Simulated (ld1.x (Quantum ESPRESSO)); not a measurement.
# A PAW potential for Mo, from input to tests

Task: generate the file, and judge it by its errors in other configurations, its logarithmic derivatives, its ghosts and its cutoff.

Method: ld1.x (Quantum ESPRESSO) 7.5, LDA (PZ), fully relativistic.

## Step 1: The atom and the settings

Typed settings, in words:

```
element                 : molybdenum (Mo, Z = 42)
type                    : PAW
frozen core             : [Kr]
valence charge          : 6
reference configuration : 4d5 5s0 5p0 (charge +1)
partial waves           : 5s (bound, empty): rcut 1.90, rcutus 2.50 bohr; 5s channel at 0.35 Ry: rcut 1.90, rcutus 2.50 bohr; 5p (bound, empty): rcut 2.55, rcutus 3.30 bohr; 5p channel at 1.95 Ry: rcut 2.55, rcutus 3.30 bohr; 4d (bound): rcut 2.40, rcutus 2.80 bohr; 4d channel at -0.45 Ry: rcut 2.40, rcutus 2.80 bohr
local potential         : all-electron potential smoothed inside 2.10 bohr (lloc = -1)
core correction         : Bessel-smoothed model core inside 1.65 bohr
augmentation charge     : PSQ, inside the norm-conserving radii
```

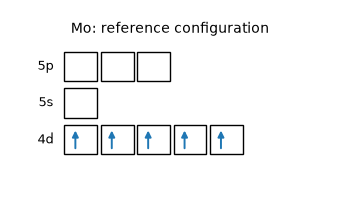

The outer shells as boxes. The arrows follow Hund's rule for the drawing; the calculation itself is spin-unpolarised.

An earlier all-electron run gives the scale for the radii.

All-electron outer shells of the reference configuration (LDA (PZ), scalar-relativistic, ld1.x):

```tsv
shell	level (eV)	outermost node (bohr)	outermost maximum (bohr)
4s	-71.27	0.51	0.99
4p	-45.46	0.52	1.06
4d	-10.66	0.53	1.38
5s	-10.15	1.34	2.79
5p	-6.07	1.53	3.49
```

## Step 2: Generating the potential

The input, Mo.in:

```
 &input
   title='Mo', zed=42., rel=2, dft='PZ', iswitch=3,
   config='[Kr] 4d5 5s0 5p0', rel_dist='average',
   nld=5, rlderiv=3.60, eminld=-3.0, emaxld=5.0, deld=0.02
 /
 &inputp
   pseudotype=3, lpaw=.true., tm=.true., lloc=-1, rcloc=2.10,
   nlcc=.true., new_core_ps=.true., rcore=1.65,
   which_augfun='PSQ', rmatch_augfun_nc=.true.,
   file_pseudopw='Mo.UPF', file_wfcaegen='ae.wfc', file_wfcncgen='nc.wfc', file_beta='beta', file_chi='chi', file_wfcusgen='us.wfc'
 /
6
5S  1  0   0.00   0.00  1.90  2.50  0.0
5S  1  0   0.00   0.35  1.90  2.50  0.0
5P  2  1   0.00   0.00  2.55  3.30  0.0
5P  2  1   0.00   1.95  2.55  3.30  0.0
4D  3  2   5.00   0.00  2.40  2.80  0.0
4D  3  2   0.00  -0.45  2.40  2.80  0.0
 &test
   configts(1)='4d5 5s0 5p0'
 /
```

Launch:

```console
$ ld1.x < Mo.in > Mo.out
```

Output in Mo.out (without the banner and most projector matrices):

```text
     Program LD1 v.7.5
     --------------------------- All-electron run ----------------------------

     Mo
     dirac relativistic calculation

     atomic number is 42.00
     dft =PZ   lsd =0 sic =0 latt =0  beta=0.20 tr2=1.0E-14
     Exchange-correlation= PZ
                           (   1   1   0   0   0   0   0)
     mesh =1229 r(mesh) = 100.71859 a.u. xmin = -7.00 dx = 0.01250
     1 Ry =  13.60569312 eV, c = 137.03599908

     n l j   nl                  e(Ry)          e(Ha)          e(eV)
     Spin orbit split results
     1 0 0.5 1S 1( 2.00)     -1454.7245      -727.3622    -19792.5346
     2 0 0.5 2S 1( 2.00)      -205.8936      -102.9468     -2801.3245
     2 1 0.5 2P 1( 2.00)      -189.5849       -94.7924     -2579.4337
     2 1 1.5 2P 1( 4.00)      -181.7658       -90.8829     -2473.0499
     3 0 0.5 3S 1( 2.00)       -35.4200       -17.7100      -481.9138
     3 1 0.5 3P 1( 2.00)       -29.2098       -14.6049      -397.4196
     3 1 1.5 3P 1( 4.00)       -27.9212       -13.9606      -379.8869
     4 0 0.5 4S 1( 2.00)        -5.2356        -2.6178       -71.2333
     4 1 0.5 4P 1( 2.00)        -3.4668        -1.7334       -47.1677
     4 1 1.5 4P 1( 4.00)        -3.2815        -1.6407       -44.6466
     3 2 1.5 3D 1( 4.00)       -16.8981        -8.4491      -229.9107
     3 2 2.5 3D 1( 6.00)       -16.6539        -8.3270      -226.5880
     4 2 1.5 4D 1( 2.00)        -0.7932        -0.3966       -10.7925
     4 2 2.5 4D 1( 3.00)        -0.7773        -0.3887       -10.5758
     5 0 0.5 5S 1( 0.00)        -0.7460        -0.3730       -10.1495
     5 1 0.5 5P 1( 0.00)        -0.4560        -0.2280        -6.2042
     5 1 1.5 5P 1( 0.00)        -0.4417        -0.2209        -6.0097
     Averaged results
     1 0     1S 1( 2.00)     -1454.7245      -727.3622    -19792.5346
     2 0     2S 1( 2.00)      -205.8936      -102.9468     -2801.3245
     2 1     2P 1( 6.00)      -184.3722       -92.1861     -2508.5112
     3 0     3S 1( 2.00)       -35.4200       -17.7100      -481.9138
     3 1     3P 1( 6.00)       -28.3507       -14.1754      -385.7311
     4 0     4S 1( 2.00)        -5.2356        -2.6178       -71.2333
     4 1     4P 1( 6.00)        -3.3432        -1.6716       -45.4870
     3 2     3D 1(10.00)       -16.7516        -8.3758      -227.9171
     4 2     4D 1( 5.00)        -0.7837        -0.3918       -10.6625
     5 0     5S 1( 0.00)        -0.7460        -0.3730       -10.1495
     5 1     5P 1( 0.00)        -0.4465        -0.2232        -6.0745

     final scf error:  7.4E-15 reached in  26 iterations

     Etot =   -8089.471354 Ry,   -4044.735677 Ha, -110062.864766 eV

     Ekin =    8385.771763 Ry,    4192.885882 Ha,  114094.237208 eV
     Encl =  -19533.471180 Ry,   -9766.735590 Ha, -265766.414507 eV
     Eh   =    3296.775557 Ry,    1648.387778 Ha,   44854.916524 eV
     Exc  =    -238.547493 Ry,    -119.273747 Ha,   -3245.603991 eV

     normalization and overlap integrals

     s(1S/1S) =  1.000000  <r> =   0.0352  <r2> =    0.0017  r(max) =   0.0229
     s(2S/2S) =  1.000000  <r> =   0.1536  <r2> =    0.0279  r(max) =   0.1303
     s(2P/2P) =  1.000000  <r> =   0.1308  <r2> =    0.0210  r(max) =   0.1015
     s(2P/2P) =  1.000000  <r> =   0.1354  <r2> =    0.0224  r(max) =   0.1054
     s(3S/3S) =  1.000000  <r> =   0.4295  <r2> =    0.2115  r(max) =   0.3819
     s(3P/3P) =  1.000000  <r> =   0.4239  <r2> =    0.2094  r(max) =   0.3724
     s(3P/3P) =  1.000000  <r> =   0.4345  <r2> =    0.2198  r(max) =   0.3819
     s(4S/4S) =  1.000000  <r> =   1.1069  <r2> =    1.3915  r(max) =   0.9874
     s(4P/4P) =  1.000000  <r> =   1.2162  <r2> =    1.7003  r(max) =   1.0511
     s(4P/4P) =  1.000000  <r> =   1.2483  <r2> =    1.7916  r(max) =   1.0777
     s(3D/3D) =  1.000000  <r> =   0.4135  <r2> =    0.2059  r(max) =   0.3206
     s(3D/3D) =  1.000000  <r> =   0.4170  <r2> =    0.2092  r(max) =   0.3246
     s(4D/4D) =  1.000000  <r> =   1.8821  <r2> =    4.3405  r(max) =   1.3838
     s(4D/4D) =  1.000000  <r> =   1.9048  <r2> =    4.4477  r(max) =   1.3838
     s(5S/5S) =  1.000000  <r> =   3.2148  <r2> =   11.6950  r(max) =   2.7866
     s(5P/5P) =  1.000000  <r> =   4.0081  <r2> =   18.2862  r(max) =   3.4036
     s(5P/5P) =  1.000000  <r> =   4.1007  <r2> =   19.1299  r(max) =   3.4898

     ------------------------ End of All-electron run ------------------------

     --------------------- Generating PAW atomic setup --------------------

      Generating local potential from pseudized AE potential:
      Matching radius rcloc =   2.1000

      Local pseudo, rcloc= 2.090 Estimated cut-off energy=     5.49 Ry

      Computing core charge for nlcc:

       r > 1.67 : true rho core
      Core charge pseudized with two Bessel functions
      Integrated core pseudo-charge :  10.92

     Fully relativistic calculation: |psi|^2

     Wfc 5S LC norm =  0.99996158 SC norm =  0.00003702 missing  0.00000140
     Speed at rcutus      0.579 a.u.,  v/c =  0.004222,  (v/c)^2 =  0.00001782

     Wfc 5P LC norm =  0.99997516 SC norm =  0.00002467 missing  0.00000018
     Speed at rcutus      0.425 a.u.,  v/c =  0.003100,  (v/c)^2 =  0.00000961

     Wfc 5P LC norm =  0.99997609 SC norm =  0.00002105 missing  0.00000287
     Speed at rcutus      0.423 a.u.,  v/c =  0.003089,  (v/c)^2 =  0.00000954

     Wfc 4D LC norm =  0.99988824 SC norm =  0.00011173 missing  0.00000003
     Speed at rcutus      0.301 a.u.,  v/c =  0.002198,  (v/c)^2 =  0.00000483

     Wfc 4D LC norm =  0.99989065 SC norm =  0.00010874 missing  0.00000061
     Speed at rcutus      0.310 a.u.,  v/c =  0.002263,  (v/c)^2 =  0.00000512
      Wfc-us  5S rcutus= 2.490  Estimated cut-off energy=    19.55 Ry
      Wfc-us  5S rcutus= 2.490  Estimated cut-off energy=     8.29 Ry
      Wfc-us  5P rcutus= 3.278  Estimated cut-off energy=     6.90 Ry
      Wfc-us  5P rcutus= 3.278  Estimated cut-off energy=     6.86 Ry
      Wfc-us  5P rcutus= 3.278  Estimated cut-off energy=    13.44 Ry
      Wfc-us  5P rcutus= 3.278  Estimated cut-off energy=    13.17 Ry
      Wfc-us  4D rcutus= 2.822  Estimated cut-off energy=    14.81 Ry
      Wfc-us  4D rcutus= 2.822  Estimated cut-off energy=    14.80 Ry
      Wfc-us  4D rcutus= 2.822  Estimated cut-off energy=    20.43 Ry
      Wfc-us  4D rcutus= 2.822  Estimated cut-off energy=    19.77 Ry

     Required augmentation: PSQ   radius:    3.300000

     Q pseudized with Bessel functions
     Expected ecutrho=      73.3477 due to l1=  2   l2=  2

     Estimated PAW energy = -247.614610 Ryd

     The PAW screened D coefficients
     2.89103    -0.82899     0.00000     0.00000     0.00000     0.00000
     0.00000     0.00000     0.00000     0.00000
    -0.82899     0.51991     0.00000     0.00000     0.00000     0.00000
     0.00000     0.00000     0.00000     0.00000
     0.00000     0.00000     0.31356     0.00000     0.42190     0.00000
     0.00000     0.00000     0.00000     0.00000
     0.00000     0.00000     0.00000     0.27966     0.00000     0.39916
     0.00000     0.00000     0.00000     0.00000
     0.00000     0.00000     0.42190     0.00000     0.72171     0.00000
     0.00000     0.00000     0.00000     0.00000
     0.00000     0.00000     0.00000     0.39916     0.00000     0.71099
     0.00000     0.00000     0.00000     0.00000
     0.00000     0.00000     0.00000     0.00000     0.00000     0.00000
    -0.63041     0.00000    -0.33469     0.00000
     0.00000     0.00000     0.00000     0.00000     0.00000     0.00000
     0.00000    -0.60867     0.00000    -0.32625
     0.00000     0.00000     0.00000     0.00000     0.00000     0.00000
    -0.33469     0.00000    -0.18577     0.00000
     0.00000     0.00000     0.00000     0.00000     0.00000     0.00000
     0.00000    -0.32625     0.00000    -0.17918

     The PAW descreened D coefficients (US)
    -3.15013     0.22298     0.00000     0.00000     0.00000     0.00000
     0.00000     0.00000     0.00000     0.00000
     0.22298     0.74500     0.00000     0.00000     0.00000     0.00000
     0.00000     0.00000     0.00000     0.00000
     0.00000     0.00000     0.35103     0.00000     0.43011     0.00000
     0.00000     0.00000     0.00000     0.00000
     0.00000     0.00000     0.00000     0.36389     0.00000     0.44368
     0.00000     0.00000     0.00000     0.00000
     0.00000     0.00000     0.43011     0.00000    -0.21381     0.00000
     0.00000     0.00000     0.00000     0.00000
     0.00000     0.00000     0.00000     0.44368     0.00000    -0.42369
     0.00000     0.00000     0.00000     0.00000
     0.00000     0.00000     0.00000     0.00000     0.00000     0.00000
     1.84638     0.00000     1.20567     0.00000
     0.00000     0.00000     0.00000     0.00000     0.00000     0.00000
     0.00000     1.78755     0.00000     1.18121
     0.00000     0.00000     0.00000     0.00000     0.00000     0.00000
     1.20567     0.00000     0.74950     0.00000
     0.00000     0.00000     0.00000     0.00000     0.00000     0.00000
     0.00000     1.18121     0.00000     0.74654

     ------------------- End of pseudopotential generation -------------------

     [... the all-electron block is printed once more ...]


     Computing logarithmic derivative in   3.60060

       Warning: n=1, l=0 expected 0 nodes, found 1
       Setting wfc to zero for this iteration
       (This warning will only be printed once per wavefunction)

       Zero norm: self consistency problem; state:  3 (l=  0, j=0.5)
     Computing logarithmic derivative in   3.60060
     Computing the partial wave expansion
     R is outside the sphere for l=    0 j= 0.50
     R is outside the sphere for l=    0 j= 0.50
     R is outside the sphere for l=    1 j= 0.50
     R is outside the sphere for l=    1 j= 0.50
     R is outside the sphere for l=    1 j= 1.50
     R is outside the sphere for l=    1 j= 1.50
     R is outside the sphere for l=    2 j= 1.50
     R is outside the sphere for l=    2 j= 1.50
     R is outside the sphere for l=    2 j= 2.50
     R is outside the sphere for l=    2 j= 2.50

     ---------------------- Testing the pseudopotential ----------------------

     Mo
     dirac relativistic calculation

     atomic number is 42.00   valence charge is  6.00
     dft = SLA  PZ   NOGX NOGC   lsd =0 sic =0 latt =0  beta=0.20 tr2=1.0E-14
     mesh =1229 r(mesh) = 100.71859 xmin = -7.00 dx = 0.01250

     n l  j  nl             e AE (Ry)       e PS (Ry)    De AE-PS (Ry)
     3 2 1.5 4D   1( 2.00)       -0.79324       -0.79324        0.00000
     3 2 2.5 4D   1( 3.00)       -0.77730       -0.77731        0.00000
     1 0 0.5 5S   1( 0.00)       -0.74597       -0.74597        0.00000
     2 1 0.5 5P   1( 0.00)       -0.45600       -0.45600        0.00000
     2 1 1.5 5P   1( 0.00)       -0.44171       -0.44171        0.00000

     eps = 2.4E-15  iter =  3

     Etot =   -8089.471354 Ry,   -4044.735677 Ha, -110062.864766 eV
     Etotps =  -247.614611 Ry,    -123.807305 Ha,   -3368.968409 eV

     Ekin =      41.585528 Ry,      20.792764 Ha,     565.799926 eV
     Encl =     -62.709954 Ry,     -31.354977 Ha,    -853.212387 eV
     Ehrt =      12.057309 Ry,       6.028654 Ha,     164.048042 eV
     Ecxc =    -238.547493 Ry,    -119.273747 Ha,   -3245.603991 eV
     (Ecc =     -15.455593 Ry,      -7.727797 Ha,    -210.284057 eV)

     ---------------------- End of pseudopotential test ----------------------
```

It took 2.7 s on 1 thread, shared host. (Generation and the later configuration tests together.)

[end of part 1 of 2]
